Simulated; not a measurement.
# Sn2O3: a trial structure relaxed

Where does this trial cell of Sn2O3 go when cell and atoms are let free?

Program: an electronic-structure code. Level of theory: DFT PBE, scalar-relativistic, plane waves, PAW. These are calculated values, not measurements.

1 further run of the same task is left out (it didn't finish).

## Step 1: The system as given

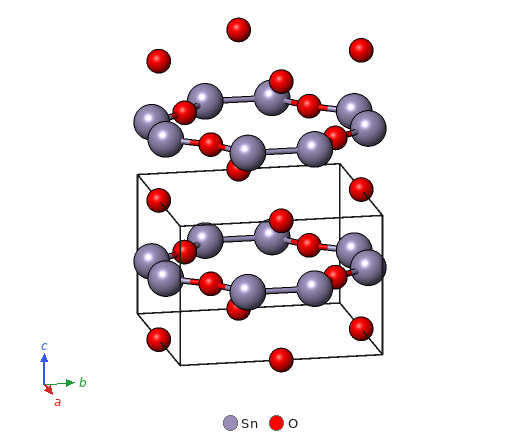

The starting structure, seen slightly off an axis (tin purple, oxygen red). 1×1×2 cells are drawn. Atoms on the faces are drawn again on the opposite ones.

Structure file:

```
Sn O
1.0
     6.56432    0.00000    0.00000
     0.00000    6.56432    0.00000
     0.00000    0.00000    4.56855
Sn O
4 6
Direct
  0.33490 0.00000 0.50000
  0.66510 0.00000 0.50000
  0.00000 0.33490 0.50000
  0.00000 0.66510 0.50000
  0.80748 0.80748 0.50000
  0.19252 0.19252 0.50000
  0.19252 0.80748 0.50000
  0.80748 0.19252 0.50000
  0.00000 0.50000 0.00000
  0.50000 0.00000 0.00000
```

The cell is invented: random cell by space group and Wyckoff sites (P4/mmm, No. 123). Its size is a rough estimate.

## Step 2: A first look at the guess

File input.yaml:

```yaml
crystal:
  lattice:
    - [6.56432331, 0.0, 0.0]
    - [0.0, 6.56432331, 0.0]
    - [0.0, 0.0, 4.56855458]
  atoms:
    - { symbol: Sn, position: [0.33489678, 0.0, 0.5] }
    - { symbol: Sn, position: [0.66510322, 0.0, 0.5] }
    - { symbol: Sn, position: [0.0, 0.33489678, 0.5] }
    - { symbol: Sn, position: [0.0, 0.66510322, 0.5] }
    - { symbol: O, position: [0.80748128, 0.80748128, 0.5] }
    - { symbol: O, position: [0.19251872, 0.19251872, 0.5] }
    - { symbol: O, position: [0.19251872, 0.80748128, 0.5] }
    - { symbol: O, position: [0.80748128, 0.19251872, 0.5] }
    - { symbol: O, position: [0.0, 0.5, 0.0] }
    - { symbol: O, position: [0.5, 0.0, 0.0] }
basis:
  ecutwfc: 420
kpoints:
  mp_grid: { grid: [4, 4, 4] }
hamiltonian:
  xc: pbe
scf:
  occupations: { method: gaussian, width: 0.1 }
  lower_state_search: "off"
output:
  forces: true
  stress: true
  eigenvalues: true
```

The run is started by

```sh
> dft run input.yaml --threads 1 --pin off --max-ram 2560MiB --backend cpu --events-out ev --progress --plain --runs-dir out
```

The log of the run:

```text
[... 35 lines left out ...]
SCF 1 converged in 8 iterations: F = -27463.472107 eV  dr2 = 5.34e-8
SCF converged after 8 iterations
Free energy (F): -27463.472107 eV
Harris-Foulkes:  -27463.472107 eV  (|F-HF|=5.03e-9)
Internal energy: -27463.472107 eV  (E = F + TS)
E sigma→0 (E₀):  -27463.472107 eV
Fermi energy:    7.508713 eV
--- Per-component energies (eV) ---
  E_band       = -776.432586
  E_kinetic    = 1890.938977
  E_local      = -11107.462067  (includes V_loc(G=0)·N_el)
  E_nonlocal   = 194.205789
  E_hartree    = 5454.320216
  E_xc         = -1985.663107
  E_vxc        = -966.774257  (∫ρ·V_xc dr)
  E_paw        = -17538.209185  (= ΣΔE_a)
  E_vpaw       = -1695.997111  (= ΣTr[D̂ρ^β])
  E_aug_tail   = 0.015660  (compensation charges beyond the density's cutoff)
  E_ewald      = -4371.618391
  E_smearing   = -0.000000  (= −TS)
  E_closure    = 0.000000  (closes the sum)
  Σ components = -27463.472107   (vs F -27463.472107, Δ=0.00e0)
--- Forces (eV/Å), atoms counted from 1 ---
  atom   1  Sn    18.41917947     0.00000000     0.00000000
  atom   2  Sn   -18.41917947     0.00000000     0.00000000
  atom   3  Sn     0.00000000    18.41917947     0.00000000
  atom   4  Sn     0.00000000   -18.41917947     0.00000000
  atom   5  O     -4.14371363    -4.14371363     0.00000000
  atom   6  O      4.14371363     4.14371363     0.00000000
  atom   7  O      4.14371363    -4.14371363     0.00000000
  atom   8  O     -4.14371363     4.14371363     0.00000000
  atom   9  O      0.00000000     0.00000000     0.00000000
  atom  10  O      0.00000000     0.00000000     0.00000000
  max |Σ_I F_I| component: 2.66e-15 eV/Å
--- Stress (GPa, compression-positive) ---
      144.636440       0.000000       0.000000
        0.000000     144.636440       0.000000
        0.000000       0.000000     -10.846429
  P = ⅓ Tr σ = 92.8088 GPa (928.088 kbar)
--- Band table (eV; the first three rows and the last of 18) ---
  k-point 0: bands = ["-20.1704", "-20.1015", "-20.1015", "-19.5665", "-17.4980", "-17.2467", "-17.2239", "-17.2042", "-17.2042", "-16.8581", "-16.5630", "-16.3940", "-16.0355", "-16.0355", "-16.0142", "-15.7396", "-15.5146", "-15.5146", "-15.3182", "-15.3182", "-13.7565", "-12.5812", "-12.5812", "-10.4236", "-9.8233", "-9.4789", "-5.4652", "-3.3049", "-3.3049", "-1.9015", "-1.3058", "0.1734", "0.1734", "0.3257", "1.0891", "1.1897", "1.2180", "1.2180", "1.6714", "2.3992", "2.6790", "3.7289", "4.5665", "4.5665", "5.3244", "5.3244", "8.7269", "10.3908", "10.3908", "10.8366", "11.5734", "12.1564", "12.1564", "12.8479"]
  k-point 1: bands = ["-20.1700", "-20.1012", "-20.1012", "-19.5660", "-17.4979", "-17.2468", "-17.2235", "-17.2036", "-17.2036", "-16.8526", "-16.5711", "-16.4028", "-16.0367", "-16.0367", "-16.0149", "-15.7400", "-15.5151", "-15.5151", "-15.3169", "-15.3169", "-13.7080", "-12.5731", "-12.5731", "-10.4219", "-9.6615", "-9.4991", "-5.8236", "-3.2791", "-3.2791", "-2.3000", "-1.1204", "0.0606", "0.0606", "0.3279", "1.0562", "1.0845", "1.1924", "1.2363", "1.2363", "1.4373", "4.5943", "4.5943", "4.6275", "5.1388", "5.3081", "5.3081", "9.2097", "10.0324", "10.0324", "10.1710", "10.9168", "11.8132", "12.3572", "12.3572"]
  k-point 2: bands = ["-20.1696", "-20.1007", "-20.1007", "-19.5654", "-17.4977", "-17.2467", "-17.2231", "-17.2029", "-17.2029", "-16.8469", "-16.5790", "-16.4117", "-16.0378", "-16.0378", "-16.0156", "-15.7403", "-15.5156", "-15.5156", "-15.3155", "-15.3155", "-13.6584", "-12.5649", "-12.5649", "-10.4203", "-9.5214", "-9.4729", "-6.1968", "-3.2520", "-3.2520", "-2.5815", "-1.0536", "-0.0472", "-0.0472", "0.3307", "0.7749", "1.0246", "1.1504", "1.1958", "1.2533", "1.2533", "4.5685", "4.5685", "5.3589", "5.3589", "6.6849", "6.7640", "8.0985", "9.2412", "9.6953", "9.6953", "11.0873", "11.2842", "12.5157", "12.5157"]
  k-point 17: bands = ["-20.5031", "-19.8991", "-19.8991", "-19.4212", "-17.9868", "-17.3467", "-17.3467", "-17.0260", "-17.0260", "-16.7240", "-16.5085", "-16.5085", "-16.1466", "-15.8756", "-15.8645", "-15.8645", "-15.6491", "-15.5995", "-15.4387", "-15.1297", "-13.5256", "-12.3020", "-12.3020", "-11.3371", "-9.4956", "-9.4956", "-4.7293", "-3.6388", "-3.6388", "-1.2020", "-1.2020", "-0.9912", "-0.9741", "-0.1647", "-0.0770", "-0.0770", "0.9792", "1.0081", "2.8189", "2.8189", "4.3031", "4.6530", "5.2306", "5.4714", "6.9119", "6.9119", "9.1766", "9.1781", "9.1781", "9.4873", "10.6205", "12.3695", "12.4621", "12.4662"]
```

Run time: 17 s. Hardware: 1 thread of Arm Neoverse V1, shared host; peak memory 0.43 GiB.

Read-out: pressure 92.8 GPa, largest force 18.42 eV/Å, gap on this mesh 1.19 eV. A guess like this is first relaxed loosely on the coarse mesh.

## Step 3: Rough relaxation on the coarse mesh

input.yaml: that of step 2 with these lines changed.

```diff
@@ -29 +29,6 @@
   eigenvalues: true
+relax:
+  adjacent_minimum: "off"
+  f_tol: 0.04
+  max_steps: 70
+  cell: { stress_tol: 0.4 }
```

The run is started by

```sh
> dft run input.yaml --threads 1 --pin off --max-ram 2560MiB --backend cpu --events-out ev --progress --plain --runs-dir out
```

The log of the run:

```text
Warning: RAYON_NUM_THREADS=1 ignored (pool sized by the plan → 1); use --threads N
Engine: dft, aarch64-unknown-linux-gnu
Pseudopotentials: kind: paw
Pseudopotential: Sn, paw, valence charge 14, recommended cutoff 420 eV (normal), Sn.paw
Pseudopotential: O, paw, valence charge 6, recommended cutoff 420 eV (normal), O.paw
Functional definition: PBE
  parameter kappa = 0.804
  parameter beta = 0.06672455060314922
  exchange = pbe_x(kappa = kappa, mu = beta*pi^2/3)
  correlation = pbe_c(beta = beta)
Crystal: 10 atoms, lattice volume = 196.861 Å³
Basis set: ecut = 420 eV, 3875 PW (Γ), exchange–correlation on 90×90×64 points (8 copies of the dense FFT grid, shifted against one another)
Bands: 56, of which v1, the nominal top of the filled ones, is band 46 counted from 1 (45 counted from 0)
Symmetry: 16 space group operations
Space group: P4/mmm (ITA 123), of the structure as read, at distance tolerance 5.8e-5 Å
k-points: 18 of 64
Non-local potential: Sn, projectors of the file, l = 0: 2, l = 1: 2, l = 2: 2, l = 3: 2
Non-local potential: O, projectors of the file, l = 0: 2, l = 1: 2, l = 2: 1
PAW form: soft (Blöchl's): semilocal exchange-correlation on the pseudo side does not see the compensation charge
PAW one-centre angular grid: Sn, 590 points (default); XC on 64 Gauss nodes
PAW one-centre angular grid: O, 110 points (default); XC on 64 Gauss nodes
Initial density: superposition of atomic densities (neutral atoms: chi_scale 0, normalization atom), corrected by the library's trained network
Initial wavefunctions: pseudopotential atomic-orbital guess
Functional: x = pbe(κ = 0.804, μ = 0.2195149727645171), c = pbe(β = 0.06672455060314922)
SCF iter   1: F=—  HF=-27463.530660 eV  |F-HF|=—  |Δ(HF+E_count)|=         —  Δρ=1.19e-2  dr2=3.05e-1  ethr=1.77e-3  ⟨swp⟩=8.0  Hψ=5087  notcnv=0  defer=2
preconditioner: auto → Resta (q_TF=auto, 2.403 Å⁻¹)  ε∞=2.7  [insulator: Δε(μ)=1.402 eV  Ē_g=19.642 eV  σ=0.100 eV  W_gap=1.00  n_scr=46 (ndim 8)  ℏωp=25.4 eV  f_vac=0.319  D(μ)=0.00/eV (n_scr^D=0)  ε∞_Penn≈2.7]
SCF iter   2: F=—  HF=-27463.480648 eV  |F-HF|=—  |Δ(HF+E_count)|=   5.00e-2  Δρ=8.08e-3  dr2=8.09e-2  ethr=3.31e-4  ⟨swp⟩=2.4  Hψ=2021  notcnv=0  defer=79
SCF iter   3: F=—  HF=-27463.472369 eV  |F-HF|=—  |Δ(HF+E_count)|=   8.28e-3  Δρ=3.30e-3  dr2=2.32e-2  ethr=8.79e-5  ⟨swp⟩=2.1  Hψ=1412  notcnv=0  defer=79
SCF iter   4: F=—  HF=-27463.471410 eV  |F-HF|=—  |Δ(HF+E_count)|=   9.59e-4  Δρ=1.07e-3  dr2=2.67e-3  ethr=2.53e-5  ⟨swp⟩=1.9  Hψ=1260  notcnv=0  defer=79
SCF iter   5: F=—  HF=-27463.472378 eV  |F-HF|=—  |Δ(HF+E_count)|=   9.68e-4  Δρ=3.18e-4  dr2=2.93e-4  ethr=2.90e-6  ⟨swp⟩=2.0  Hψ=1332  notcnv=0  defer=79
SCF iter   6: F=—  HF=-27463.472499 eV  |F-HF|=—  |Δ(HF+E_count)|=   1.21e-4  Δρ=1.14e-4  dr2=3.86e-5  ethr=3.18e-7  ⟨swp⟩=2.0  Hψ=1285  notcnv=0  defer=79
SCF iter   7: F=—  HF=-27463.472107 eV  |F-HF|=—  |Δ(HF+E_count)|=   3.92e-4  Δρ=2.73e-5  dr2=2.01e-6  ethr=4.20e-8  ⟨swp⟩=2.0  Hψ=1288  notcnv=0  defer=79
SCF iter   8: F=-27463.472107 eV  HF=-27463.472107 eV  |F-HF|=6.80e-9  |Δ(HF+E_count)|=   1.86e-7  Δρ=4.77e-6  dr2=5.51e-8  ethr=1.09e-10  ⟨swp⟩=12.6  Hψ=6167  notcnv=0
SCF 1 converged in 8 iterations: F = -27463.472107 eV  dr2 = 5.51e-8
relax step   1: F+E_penalty+E_count = -27463.47210661 eV  Δ(F+E_penalty+E_count) = +0.000e0 eV  max|allowed force component| = 1.842e1 eV/Å  Δτ_max = 0.0000 Å  P = +92.809 GPa  Ω = 196.861 Å³  (8 SCF iters, dr2 threshold 1.00e-7 eV, accepted)
[... from here on, the SCF cycles and remarks between the steps are left out ...]
relax step   2: F+E_penalty+E_count = -27479.70125910 eV  Δ(F+E_penalty+E_count) = -1.623e1 eV  max|allowed force component| = 1.791e0 eV/Å  Δτ_max = 0.0634 Å  P = +47.431 GPa  Ω = 215.248 Å³  energy of the carried Pulay correction = -8.841e-2 eV  (8 SCF iters, dr2 threshold 1.00e-6 eV, accepted)
relax step   3: F+E_penalty+E_count = -27486.95006235 eV  Δ(F+E_penalty+E_count) = -7.249e0 eV  max|allowed force component| = 3.659e0 eV/Å  Δτ_max = 0.0350 Å  P = +25.669 GPa  Ω = 232.215 Å³  energy of the carried Pulay correction = -1.633e-1 eV  (8 SCF iters, dr2 threshold 1.00e-6 eV, accepted)
relax step   4: F+E_penalty+E_count = -27491.73412783 eV  Δ(F+E_penalty+E_count) = -4.784e0 eV  max|allowed force component| = 1.026e0 eV/Å  Δτ_max = 0.0594 Å  P = +10.544 GPa  Ω = 241.554 Å³  energy of the carried Pulay correction = -2.021e-1 eV  (8 SCF iters, dr2 threshold 1.00e-6 eV, accepted)
relax step   5: F+E_penalty+E_count = -27493.35565672 eV  Δ(F+E_penalty+E_count) = -1.622e0 eV  max|allowed force component| = 1.882e-1 eV/Å  Δτ_max = 0.0556 Å  P = +3.631 GPa  Ω = 243.264 Å³  energy of the carried Pulay correction = -2.090e-1 eV  (7 SCF iters, dr2 threshold 1.00e-6 eV, accepted)
relax step   6: F+E_penalty+E_count = -27493.55643220 eV  Δ(F+E_penalty+E_count) = -2.008e-1 eV  max|allowed force component| = 5.393e-1 eV/Å  Δτ_max = 0.1256 Å  P = -0.544 GPa  Ω = 248.026 Å³  energy of the carried Pulay correction = -2.280e-1 eV  (6 SCF iters, dr2 threshold 1.00e-6 eV, accepted)
relax step   7: F+E_penalty+E_count = -27493.69541114 eV  Δ(F+E_penalty+E_count) = -1.390e-1 eV  max|allowed force component| = 4.295e-1 eV/Å  Δτ_max = 0.1064 Å  P = +0.062 GPa  Ω = 244.864 Å³  energy of the carried Pulay correction = -2.154e-1 eV  (6 SCF iters, dr2 threshold 1.00e-6 eV, accepted)
relax step   8: F+E_penalty+E_count = -27493.69667465 eV  Δ(F+E_penalty+E_count) = -1.264e-3 eV  max|allowed force component| = 4.050e-1 eV/Å  Δτ_max = 0.0237 Å  P = -0.625 GPa  Ω = 245.605 Å³  energy of the carried Pulay correction = -2.184e-1 eV  (6 SCF iters, dr2 threshold 1.00e-6 eV, accepted)
relax step   9: F+E_penalty+E_count = -27493.72027513 eV  Δ(F+E_penalty+E_count) = -2.360e-2 eV  max|allowed force component| = 8.075e-2 eV/Å  Δτ_max = 0.0092 Å  P = +0.670 GPa  Ω = 242.052 Å³  energy of the carried Pulay correction = -2.041e-1 eV  (5 SCF iters, dr2 threshold 1.00e-6 eV, accepted)
relax step  10: F+E_penalty+E_count = -27493.71761934 eV  Δ(F+E_penalty+E_count) = +2.656e-3 eV  max|allowed force component| = 7.356e-3 eV/Å  Δτ_max = 0.0058 Å  P = +0.005 GPa  Ω = 243.817 Å³  energy of the carried Pulay correction = -2.112e-1 eV  (5 SCF iters, dr2 threshold 1.00e-6 eV, accepted)
relax step  11: F+E_penalty+E_count = -27495.22975950 eV  Δ(F+E_penalty+E_count) = -1.512e0 eV  max|allowed force component| = 7.642e-2 eV/Å  Δτ_max = 0.0000 Å  P = +5.276 GPa  Ω = 243.817 Å³  stress off target by 7.70e0 GPa  SCF on the basis re-selected at this cell (its energy is not comparable with the rows above)  (8 SCF iters)
relax step  12: F+E_penalty+E_count = -27495.75287740 eV  Δ(F+E_penalty+E_count) = -5.231e-1 eV  max|allowed force component| = 8.950e-2 eV/Å  Δτ_max = 0.0785 Å  P = +1.256 GPa  Ω = 255.554 Å³  energy of the carried Pulay correction = -2.881e-2 eV  (6 SCF iters, dr2 threshold 1.00e-6 eV, accepted)
relax step  13: F+E_penalty+E_count = -27495.75900301 eV  Δ(F+E_penalty+E_count) = -6.126e-3 eV  max|allowed force component| = 3.710e-1 eV/Å  Δτ_max = 0.0488 Å  P = -0.164 GPa  Ω = 263.756 Å³  energy of the carried Pulay correction = -5.751e-2 eV  (6 SCF iters, dr2 threshold 1.00e-6 eV, accepted)
relax step  14: F+E_penalty+E_count = -27495.77852051 eV  Δ(F+E_penalty+E_count) = -1.952e-2 eV  max|allowed force component| = 5.813e-2 eV/Å  Δτ_max = 0.0160 Å  P = -0.056 GPa  Ω = 262.633 Å³  energy of the carried Pulay correction = -5.317e-2 eV  (5 SCF iters, dr2 threshold 1.00e-6 eV, accepted)
relax step  15: F+E_penalty+E_count = -27495.77950021 eV  Δ(F+E_penalty+E_count) = -9.797e-4 eV  max|allowed force component| = 1.939e-2 eV/Å  Δτ_max = 0.0027 Å  P = +0.044 GPa  Ω = 262.584 Å³  energy of the carried Pulay correction = -5.314e-2 eV  (5 SCF iters, dr2 threshold 2.11e-7 eV, accepted)
relax step  16: F+E_penalty+E_count = -27495.85893093 eV  Δ(F+E_penalty+E_count) = -7.943e-2 eV  max|allowed force component| = 2.165e-2 eV/Å  Δτ_max = 0.0000 Å  P = +0.149 GPa  Ω = 262.584 Å³  stress off target by 3.35e-1 GPa  SCF on the basis re-selected at this cell (its energy is not comparable with the rows above)  (6 SCF iters)
basis re-selected at this cell: Δ(F+E_penalty+E_count) = -7.943e-2 eV, ΔP = +0.105 GPa vs the last step (what re-selecting the basis moved, of the pressure what is left beyond the Pulay correction that the steps carried, after the strain that the cell walked since its last selection, with what the two solves' SCF thresholds leave and, on support functions, any second-order correction that the steps lacked; it is no measure of the basis error at this ecutwfc). The dense FFT grid was sized anew with the basis: this SCF ran on 60×60×25 points, the steps before it on 54×54×27, so part of this shift can come from that change (see relax.cell in the input reference). This SCF's stress stands 3.35e-1 GPa from its target on what of the cell is left free (relax.cell.stress_tol is 4.00e-1 GPa) and its largest allowed force component is 2.17e-2 eV/Å (relax.f_tol is 4.00e-2 eV/Å): within both
SCF converged after 6 iterations
Free energy (F): -27495.858931 eV
Harris-Foulkes:  -27495.858931 eV  (|F-HF|=1.01e-9)
Internal energy: -27495.848600 eV  (E = F + TS)
E sigma→0 (E₀):  -27495.853765 eV
Entropy (-TS):   -0.010331 eV (-1.033 meV/atom)
Fermi energy:    3.393400 eV
--- Per-component energies (eV) ---
  E_band       = -945.809593
  E_kinetic    = 1785.902093
  E_local      = -11260.387286  (includes V_loc(G=0)·N_el)
  E_nonlocal   = 163.540890
  E_hartree    = 5478.262118
  E_xc         = -1964.266800
  E_vxc        = -937.999052  (∫ρ·V_xc dr)
  E_paw        = -17505.057175  (= ΣΔE_a)
  E_vpaw       = -1653.402233  (= ΣTr[D̂ρ^β])
  E_aug_tail   = 0.014227  (compensation charges beyond the density's cutoff)
  E_ewald      = -4193.856668
  E_smearing   = -0.010331  (= −TS)
  E_closure    = -0.000000  (closes the sum)
  Σ components = -27495.858931   (vs F -27495.858931, Δ=0.00e0)
--- Forces (eV/Å), atoms counted from 1 ---
  atom   1  Sn     0.02165335     0.00000000     0.00000000
  atom   2  Sn    -0.02165335     0.00000000     0.00000000
  atom   3  Sn     0.00000000     0.02165335     0.00000000
  atom   4  Sn     0.00000000    -0.02165335     0.00000000
  atom   5  O     -0.00277367    -0.00277367     0.00000000
  atom   6  O      0.00277367     0.00277367     0.00000000
  atom   7  O      0.00277367    -0.00277367     0.00000000
  atom   8  O     -0.00277367     0.00277367     0.00000000
  atom   9  O      0.00000000     0.00000000     0.00000000
  atom  10  O     -0.00000000     0.00000000     0.00000000
  max |Σ_I F_I| component: 1.56e-17 eV/Å
--- Stress (GPa, compression-positive) ---
        0.334768       0.000000       0.000000
        0.000000       0.334768       0.000000
        0.000000       0.000000      -0.222757
  P = ⅓ Tr σ = 0.1489 GPa (1.489 kbar)
--- Band table (eV; the first three rows and the last of 18) ---
  k-point 0: bands = ["-18.8722", "-18.8489", "-18.8489", "-18.7990", "-18.5843", "-18.5051", "-18.5028", "-18.5028", "-18.4716", "-18.4611", "-18.4510", "-18.4074", "-18.3460", "-18.3460", "-18.3414", "-18.3260", "-18.3260", "-18.3249", "-18.2135", "-18.2135", "-15.4689", "-15.0246", "-14.4403", "-14.4403", "-14.3747", "-13.9634", "-5.2795", "-4.5781", "-4.5781", "-1.8831", "-1.4752", "-1.3882", "-1.2173", "-1.1401", "-1.1401", "-0.4681", "0.2655", "0.2655", "0.6540", "0.6540", "0.7289", "0.7289", "0.7429", "0.9473", "1.0531", "1.2569", "4.3978", "4.3978", "5.6029", "7.4684", "7.9363", "7.9363", "7.9841", "8.1257", "8.6933", "8.6933"]
[... 3 lines left out ...]
--- Relaxed structure (14 steps of the walk, 14 accepted, 2 SCFs on fresh bases) ---
  F+E_penalty+E_count = -27495.85893093 eV   max|allowed force component| = 2.165e-2 eV/Å   (the final SCF, on the basis selected at the relaxed cell)
  cell:  # Å, volume = 262.5835 Å³
    - [8.389434100449735, 5.5689682446325944e-33, 0.0]
    - [5.528219696501136e-33, 8.389434100449735, 0.0]
    - [0.0, 0.0, 3.7308015816289593]
  atoms:
    - { symbol: Sn, position: [0.32758743552377395, 3.567582798673409e-19, 0.5] }
    - { symbol: Sn, position: [0.672412564476226, 3.56758279867341e-19, 0.5] }
    - { symbol: Sn, position: [7.927961774829767e-20, 0.32758743552377395, 0.5] }
    - { symbol: Sn, position: [7.927961774829728e-20, 0.672412564476226, 0.5] }
    - { symbol: O, position: [0.8047103270531436, 0.8047103270531435, 0.5] }
    - { symbol: O, position: [0.19528967294685654, 0.19528967294685654, 0.5] }
    - { symbol: O, position: [0.19528967294685654, 0.8047103270531436, 0.5] }
    - { symbol: O, position: [0.8047103270531436, 0.19528967294685654, 0.5] }
    - { symbol: O, position: [7.92796177482985e-20, 0.5, 0.0] }
    - { symbol: O, position: [0.5, 3.567582798673409e-19, 0.0] }
```

It took 5.2 min on 1 thread of Arm Neoverse V1, shared host; peak memory 0.52 GiB.

The steps of the relaxation:

| step | E - E(step 1) (eV/cell) | largest force component (eV/Å) | pressure (GPa) | volume (Å³) |
| --- | --- | --- | --- | --- |
| 1 | 0.0000 | 18.4192 | 92.81 | 196.86 |
| 2 | -16.2292 | 1.7911 | 47.43 | 215.25 |
| 3 | -23.4780 | 3.6591 | 25.67 | 232.21 |
| 4 | -28.2620 | 1.0262 | 10.54 | 241.55 |
| 5 | -29.8835 | 0.1882 | 3.63 | 243.26 |
| 6 | -30.0843 | 0.5393 | -0.54 | 248.03 |
| 7 | -30.2233 | 0.4295 | 0.06 | 244.86 |
| 8 | -30.2246 | 0.4051 | -0.62 | 245.61 |
| 9 | -30.2482 | 0.0808 | 0.67 | 242.05 |
| 10 | -30.2455 | 0.0074 | 0.01 | 243.82 |
| 11 | -31.7577 | 0.0764 | 5.28 | 243.82 |
| 12 | -32.2808 | 0.0895 | 1.26 | 255.55 |
| 13 | -32.2869 | 0.3710 | -0.16 | 263.76 |
| 14 | -32.3064 | 0.0581 | -0.06 | 262.63 |
| 15 | -32.3074 | 0.0194 | 0.04 | 262.58 |
| 16 | -32.3868 | 0.0217 | 0.15 | 262.58 |

Step 1 is the start. Steps 11, 16 each repeat the geometry before them on a plane-wave basis chosen anew, so the energy can jump there without any move. The walk judges its steps with a correction for the finite basis (Pulay term) that this column leaves out, so accepted steps can climb here and lower ones be refused.

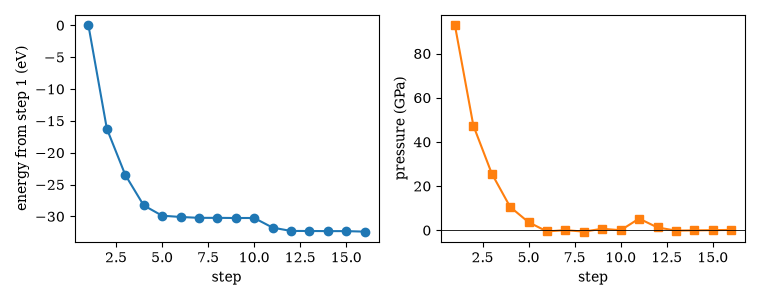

Energy and pressure along the relaxation.

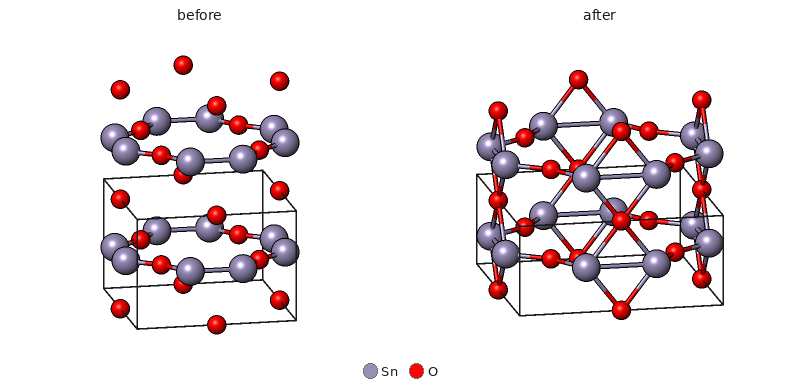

Before and after, at one scale.

|  | before | after | change |
| --- | --- | --- | --- |
| a (Å) | 6.564 | 8.389 | +27.8 % |
| b (Å) | 6.564 | 8.389 | +27.8 % |
| c (Å) | 4.569 | 3.731 | -18.3 % |
| volume (Å³/atom) | 19.69 | 26.26 | +33.4 % |
| shortest distance (Å) | 1.572 | 1.979 | +25.9 % |
| space group (0.01 Å) | P4/mmm | P4/mmm | same |

The run keeps the 16 symmetry operations of the start, so it could not have lowered the symmetry.

(Part 1 of 2 ends here.)
